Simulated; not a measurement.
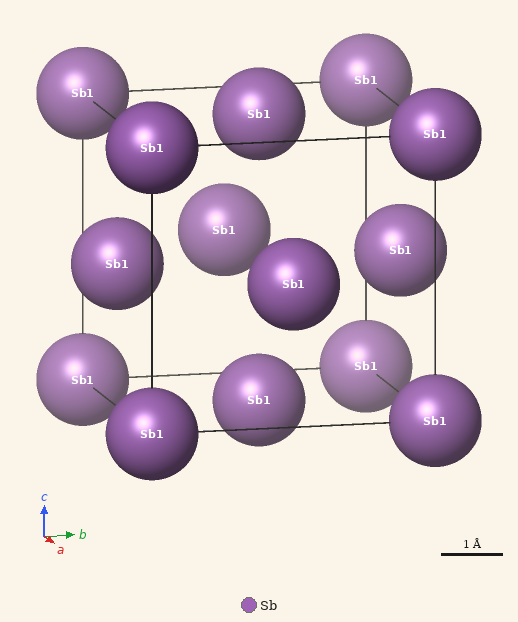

*The structure as given in the input (spheres-only view of the cell 4 times as large as that of the calculation, set on its symmetry axes, seen slightly off an axis; atoms are numbered from 1 in the order of the input).*

## Run report: Sb, geometry relaxation

Sb (Fm-3m, 1 atom in the cell), computed with DFT, PBE, PAW with the program's default frozen-core files, scalar-relativistic, no spin polarisation.

The structure was built on a prototype by a generator; it need not be a known phase. It belongs to a series of runs on one base structure; here: bulk cell relaxed. Figures and captions count atoms from 1; the log counts them from 0 in places.

**Input**
```yaml
crystal:
  lattice:
    - [0.0, 2.4101422642, 2.4101422642]
    - [2.4101422642, 0.0, 2.4101422642]
    - [2.4101422642, 2.4101422642, 0.0]
  atoms:
    - { symbol: Sb, position: [0.0, 0.0, 0.0] }
kpoints:
  mp_grid: { grid: [16, 16, 16] }
scf:
  occupations: { method: fermi_dirac, width: 0.1 }
hamiltonian:
  xc: pbe
  pseudopotentials: { kind: paw }
output:
  forces: true
  stress: true
relax:
  f_tol: 0.005
  max_steps: 40
  cell: {}
```

Launch command:
```bash
dft run input.yaml --threads 1 --pin off --max-ram 3584MiB --backend cpu --events-out ev --progress --plain --runs-dir out
```

**Output**
```
Engine: dft, x86_64-unknown-linux-gnu
Pseudopotentials: kind: paw
Pseudopotential: Sb, paw, valence charge 15, recommended cutoff 420 eV (normal), Sb.paw
Functional definition: PBE
  parameter kappa = 0.804
  parameter beta = 0.06672455060314922
  exchange = pbe_x(kappa = kappa, mu = beta*pi^2/3)
  correlation = pbe_c(beta = beta)
Crystal: 1 atoms, lattice volume = 28.000 Å³
Basis set: ecut = 420 eV, 537 PW (Γ), exchange–correlation on 48×48×48 points (8 copies of the dense FFT grid, shifted against one another)
Bands: 12, of which v1, the nominal top of the filled ones, is band 8 counted from 1 (7 counted from 0)
Symmetry: 48 space group operations
Space group: Fm-3m (ITA 225), of the structure as read, at distance tolerance 3.0e-5 Å
k-points: 145 of 4096
Non-local potential: Sb, projectors of the file, l = 0: 2, l = 1: 2, l = 2: 2, l = 3: 2
PAW form: soft (Blöchl's): semilocal exchange-correlation on the pseudo side does not see the compensation charge
PAW one-centre angular grid: Sb, 590 points (default); XC on 64 Gauss nodes
Initial density: superposition of atomic densities (neutral atoms: chi_scale 0, normalization atom), corrected by the library's trained network
Initial wavefunctions: pseudopotential atomic-orbital guess
Functional: x = pbe(κ = 0.804, μ = 0.2195149727645171), c = pbe(β = 0.06672455060314922)
SCF iter   1: F=—  HF=-6484.177077 eV  |F-HF|=—  |Δ(HF+E_count)|=         —  Δρ=6.82e-4  dr2=6.73e-5  ethr=1.77e-3  ⟨swp⟩=5.0  Hψ=10097  notcnv=0
preconditioner: auto → none  [metal: Δε(μ)=0.034 eV  Ē_g=12.292 eV  σ=0.100 eV  W_gap=0.08  n_scr=8 (ndim 8)  ℏωp=15.7 eV  f_vac=0.000  D(μ)=0.82/eV (n_scr^D=8)  sad-step TF]
SCF iter   2: F=—  HF=-6484.176666 eV  |F-HF|=—  |Δ(HF+E_count)|=   4.11e-4  Δρ=5.00e-4  dr2=6.02e-5  ethr=4.49e-7  ⟨swp⟩=2.7  Hψ=4129  notcnv=0
SCF iter   3: F=—  HF=-6484.176684 eV  |F-HF|=—  |Δ(HF+E_count)|=   1.75e-5  Δρ=2.65e-4  dr2=1.42e-5  ethr=4.01e-7  ⟨swp⟩=2.0  Hψ=2757  notcnv=0
SCF iter   4: F=—  HF=-6484.176701 eV  |F-HF|=—  |Δ(HF+E_count)|=   1.70e-5  Δρ=6.15e-5  dr2=1.08e-6  ethr=9.44e-8  ⟨swp⟩=2.6  Hψ=2847  notcnv=0
iter 5 did not close the SCF: its close was put off for the readings that it lacked (scf_convergence_deferred on its scf_iter line)
SCF iter   5: F=-6484.176700 eV  HF=-6484.176700 eV  |F-HF|=1.23e-7  |Δ(HF+E_count)|=   7.59e-7  Δρ=1.73e-5  dr2=8.58e-8  ethr=7.19e-9  ⟨swp⟩=2.0  Hψ=2647  notcnv=0
SCF iter   6: F=-6484.176700 eV  HF=-6484.176700 eV  |F-HF|=4.81e-9  |Δ(HF+E_count)|=   6.14e-8  Δρ=3.71e-6  dr2=3.04e-9  ethr=5.72e-10  ⟨swp⟩=2.9  Hψ=6495  notcnv=0
SCF 1 converged in 6 iterations: F = -6484.176700 eV  dr2 = 3.04e-9
  greatest PAW one-centre occupation: 0.996 electrons in one spin orbital (limit 2), on the Sb atom at site 0 (counted from 0), in its partial waves of l = 2
relax step   1: F+E_penalty+E_count = -6484.17669979 eV  Δ(F+E_penalty+E_count) = +0.000e0 eV  max|allowed force component| = 0.000e0 eV/Å  Δτ_max = 0.0000 Å  P = -0.967 GPa  Ω = 28.000 Å³  (6 SCF iters, dr2 threshold 1.00e-7 eV, accepted)
Crystal: 1 atoms, lattice volume = 27.404 Å³
Basis set: ecut = 420 eV, 531 PW (Γ), exchange–correlation on 48×48×48 points (8 copies of the dense FFT grid, shifted against one another)
Initial density: handed on by an earlier stage of this run
Initial wavefunctions: those handed on with the density
iter 1 solved again at ethr=3.84e-8 eV; its pass at ethr=3.10e-3 eV (dr2=5.76e-6 eV) is discarded
SCF iter   1: F=—  HF=-6484.178232 eV  |F-HF|=—  |Δ(HF+E_count)|=         —  Δρ=1.44e-4  dr2=3.42e-6  ethr=3.84e-8  ⟨swp⟩=2.9  Hψ=16294  notcnv=0
preconditioner: auto → none  [metal: Δε(μ)=0.035 eV  Ē_g=12.427 eV  σ=0.100 eV  W_gap=0.09  n_scr=8 (ndim 8)  ℏωp=15.9 eV  f_vac=0.000  D(μ)=0.81/eV (n_scr^D=8)]
SCF iter   2: F=—  HF=-6484.178236 eV  |F-HF|=—  |Δ(HF+E_count)|=   3.86e-6  Δρ=7.17e-5  dr2=8.65e-7  ethr=2.28e-8  ⟨swp⟩=1.0  Hψ=1740  notcnv=0
SCF iter   3: F=-6484.178237 eV  HF=-6484.178237 eV  |F-HF|=4.43e-9  |Δ(HF+E_count)|=   1.04e-6  Δρ=5.75e-6  dr2=5.45e-9  ethr=6.67e-10  ⟨swp⟩=3.7  Hψ=5825  notcnv=0
SCF 2 converged in 3 iterations: F = -6484.178237 eV  dr2 = 5.45e-9
relax step   2: F+E_penalty+E_count = -6484.17823720 eV  Δ(F+E_penalty+E_count) = -1.537e-3 eV  max|allowed force component| = 0.000e0 eV/Å  Δτ_max = 0.0000 Å  P = +0.238 GPa  Ω = 27.404 Å³  energy of the carried Pulay correction = +1.344e-4 eV  (3 SCF iters, dr2 threshold 1.00e-7 eV, accepted)
Crystal: 1 atoms, lattice volume = 27.519 Å³
iter 1 solved again at ethr=1.45e-8 eV; its pass at ethr=3.10e-3 eV (dr2=2.18e-6 eV) is discarded
SCF iter   1: F=—  HF=-6484.178292 eV  |F-HF|=—  |Δ(HF+E_count)|=         —  Δρ=2.57e-5  dr2=1.18e-7  ethr=1.45e-8  ⟨swp⟩=3.0  Hψ=14766  notcnv=0
preconditioner: auto → none  [metal: Δε(μ)=0.035 eV  Ē_g=12.400 eV  σ=0.100 eV  W_gap=0.09  n_scr=8 (ndim 8)  ℏωp=15.8 eV  f_vac=0.000  D(μ)=0.81/eV (n_scr^D=8)]
SCF iter   2: F=-6484.178294 eV  HF=-6484.178294 eV  |F-HF|=3.59e-8  |Δ(HF+E_count)|=   1.25e-6  Δρ=1.32e-5  dr2=3.09e-8  ethr=6.67e-10  ⟨swp⟩=2.9  Hψ=5451  notcnv=0
SCF 3 converged in 2 iterations: F = -6484.178294 eV  dr2 = 3.09e-8
relax step   3: F+E_penalty+E_count = -6484.17829365 eV  Δ(F+E_penalty+E_count) = -5.645e-5 eV  max|allowed force component| = 0.000e0 eV/Å  Δτ_max = 0.0000 Å  P = -0.008 GPa  Ω = 27.519 Å³  energy of the carried Pulay correction = +1.081e-4 eV  (2 SCF iters, dr2 threshold 1.00e-7 eV, accepted)
Initial wavefunctions: pseudopotential atomic-orbital guess (no wavefunctions were taken with the density)
iter 1 solved again at ethr=2.02e-7 eV; its pass at ethr=3.10e-3 eV (dr2=3.02e-5 eV) is discarded
SCF iter   1: F=—  HF=-6484.178179 eV  |F-HF|=—  |Δ(HF+E_count)|=         —  Δρ=1.90e-5  dr2=3.24e-8  ethr=2.02e-7  ⟨swp⟩=2.9  Hψ=14392  notcnv=0
SCF iter   2: F=—  HF=-6484.178180 eV  |F-HF|=—  |Δ(HF+E_count)|=   1.21e-6  Δρ=9.64e-6  dr2=8.47e-9  ethr=2.16e-10  ⟨swp⟩=2.0  Hψ=2835  notcnv=0
SCF iter   3: F=—  HF=-6484.178180 eV  |F-HF|=—  |Δ(HF+E_count)|=   2.21e-8  Δρ=1.66e-6  dr2=5.06e-10  ethr=5.65e-11  ⟨swp⟩=2.1  Hψ=2694  notcnv=0
SCF iter   4: F=—  HF=-6484.178180 eV  |F-HF|=—  |Δ(HF+E_count)|=  2.74e-10  Δρ=8.27e-7  dr2=9.97e-11  ethr=3.37e-12  ⟨swp⟩=2.7  Hψ=2941  notcnv=0
SCF iter   5: F=—  HF=-6484.178180 eV  |F-HF|=—  |Δ(HF+E_count)|=  2.00e-11  Δρ=3.65e-7  dr2=2.99e-11  ethr=1.00e-12  ⟨swp⟩=2.0  Hψ=2818  notcnv=0
SCF iter   6: F=-6484.178180 eV  HF=-6484.178180 eV  |F-HF|=9.09e-13  |Δ(HF+E_count)|=  2.36e-11  Δρ=1.16e-7  dr2=2.96e-12  ethr=1.00e-12  ⟨swp⟩=5.6  Hψ=6066  notcnv=0
SCF 4 converged in 6 iterations: F = -6484.178180 eV  dr2 = 2.96e-12
relax step   4: F+E_penalty+E_count = -6484.17817982 eV  Δ(F+E_penalty+E_count) = +1.138e-4 eV  max|allowed force component| = 0.000e0 eV/Å  Δτ_max = 0.0000 Å  P = -0.005 GPa  Ω = 27.519 Å³  stress off target by 4.92e-3 GPa  SCF on the basis re-selected at this cell (its energy is not comparable with the rows above)  (6 SCF iters)
```

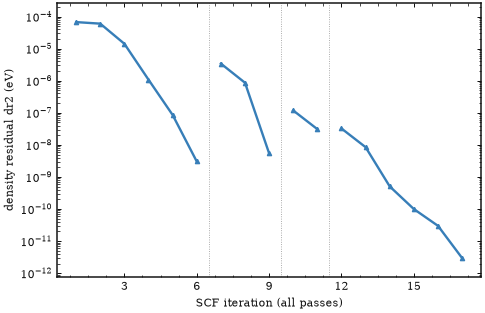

*Convergence of the self-consistent field: density residual dr2 against the SCF iteration. The dotted lines part the SCF passes of the relaxation: geometry steps, rejected trials and re-solves on a re-selected basis.*

The passes take 6, 3, 2 and 6 iterations.

```
basis re-selected at this cell: Δ(F+E_penalty+E_count) = +1.138e-4 eV, ΔP = +0.003 GPa vs the last step (what re-selecting the basis moved, of the pressure what is left beyond the Pulay correction that the steps carried, after the strain that the cell walked since its last selection, with what the two solves' SCF thresholds leave and, on support functions, any second-order correction that the steps lacked; it is no measure of the basis error at this ecutwfc). This SCF's stress stands 4.92e-3 GPa from its target on what of the cell is left free (relax.cell.stress_tol is 5.00e-2 GPa) and its largest allowed force component is 0.00e0 eV/Å (relax.f_tol is 5.00e-3 eV/Å): within both
SCF converged after 6 iterations
Free energy (F): -6484.178180 eV
Harris-Foulkes:  -6484.178180 eV  (|F-HF|=9.09e-13)
Internal energy: -6484.152344 eV  (E = F + TS)
E sigma→0 (E₀):  -6484.165262 eV
Entropy (-TS):   -0.025835 eV (-25.835 meV/atom)
Fermi energy:    11.331165 eV
--- Per-component energies (eV) ---
  E_band       = -149.147709
  E_kinetic    = 206.232160
  E_local      = -1450.487983  (includes V_loc(G=0)·N_el)
  E_nonlocal   = 361.307483
  E_hartree    = 661.212645
  E_xc         = -138.395036
  E_vxc        = -96.148315  (∫ρ·V_xc dr)
  E_paw        = -4574.260736  (= ΣΔE_a)
  E_vpaw       = -492.476254  (= ΣTr[D̂ρ^β])
  E_aug_tail   = -0.000002  (compensation charges beyond the density's cutoff)
  E_ewald      = -1549.760877
  E_smearing   = -0.025835  (= −TS)
  E_closure    = -0.000000  (closes the sum)
  Σ components = -6484.178180   (vs F -6484.178180, Δ=0.00e0)
--- Forces (eV/Å), atoms counted from 1 ---
  atom   1  Sb    -0.00000000     0.00000000     0.00000000
  max |Σ_I F_I| component: 7.40e-32 eV/Å
--- Stress (GPa, compression-positive) ---
       -0.004921       0.000000       0.000000
        0.000000      -0.004921      -0.000000
        0.000000       0.000000      -0.004921
  P = ⅓ Tr σ = -0.0049 GPa (-0.049 kbar)
--- Relaxed structure (3 steps of the walk, 3 accepted, 1 SCFs on fresh bases) ---
  F+E_penalty+E_count = -6484.17817982 eV   max|allowed force component| = 0.000e0 eV/Å   (the final SCF, on the basis selected at the relaxed cell)
  cell:  # Å, volume = 27.5193 Å³
    - [-2.61137816685899e-33, 2.3962708729237376, 2.3962708729237376]
    - [2.3962708729237376, -2.0381488131582354e-34, 2.3962708729237376]
    - [2.3962708729237376, 2.3962708729237376, -1.1846739976482244e-33]
  atoms:
    - { symbol: Sb, position: [0.0, 0.0, 0.0] }
```

**Trajectory as extended XYZ (Å, eV, eV/Å), 4 frames, from step=1 to step=4**
```
1
Lattice="0.0000 2.4101 2.4101 2.4101 0.0000 2.4101 2.4101 2.4101 0.0000" Properties=species:S:1:pos:R:3:forces:R:3 step=1 energy=-6484.17670 pressure_GPa=-0.97
Sb    0.0000    0.0000    0.0000    0.0000   0.0000   0.0000
1
Lattice="0.0000 2.3929 2.3929 2.3929 0.0000 2.3929 2.3929 2.3929 0.0000" Properties=species:S:1:pos:R:3:forces:R:3 step=2 energy=-6484.17824 pressure_GPa=0.24
Sb    0.0000    0.0000    0.0000    0.0000   0.0000   0.0000
1
Lattice="0.0000 2.3963 2.3963 2.3963 0.0000 2.3963 2.3963 2.3963 0.0000" Properties=species:S:1:pos:R:3:forces:R:3 step=3 energy=-6484.17829 pressure_GPa=-0.01
Sb    0.0000    0.0000    0.0000    0.0000   0.0000   0.0000
1
Lattice="0.0000 2.3963 2.3963 2.3963 0.0000 2.3963 2.3963 2.3963 0.0000" Properties=species:S:1:pos:R:3:forces:R:3 step=4 energy=-6484.17818 pressure_GPa=-0.00
Sb    0.0000    0.0000    0.0000    0.0000   0.0000   0.0000
```

**Summary**

| quantity | value |
| --- | --- |
| outcome | converged |
| space group (tolerance 0.01 Å) | Fm-3m (225) |
| electrons treated | 15 |
| free energy | −6484.1782 eV |
| Fermi energy | 11.331 eV |
| pressure | 0.00 GPa |
| final volume | 27.52 Å³ |
| largest force (length of the vector) at the end | under 0.001 eV/Å |
| final cell | a = 3.389 Å, b = 3.389 Å, c = 3.389 Å, α = 60.00°, β = 60.00°, γ = 60.00° |
| hardware | 1 thread of Intel Xeon (Sapphire Rapids), 64 GiB of memory available, shared host |
| wall time | 6.3 s |
| peak memory | 0.39 GiB |
